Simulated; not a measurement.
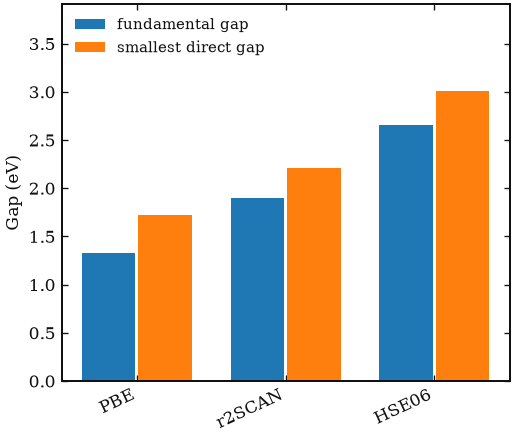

Gaps of GaN, space group P6_3/mmc, 4 atoms in the cell, NiAs type, epitaxial (xy) strain +0.3%, at several levels of theory on one cell (plane waves and PAW; edges over the mesh and the special points).

Q: How does the gap depend on the level, and does its kind change?

A: In rising order: PBE 1.33 eV, r2SCAN 1.90 eV and HSE06 2.66 eV. It is indirect at every level.

Timing: 3 timed runs behind this (inputs of 4 atoms) took 1.3 to 33 s of wall time each, on 4 threads (processor not recorded). The program was a development build.
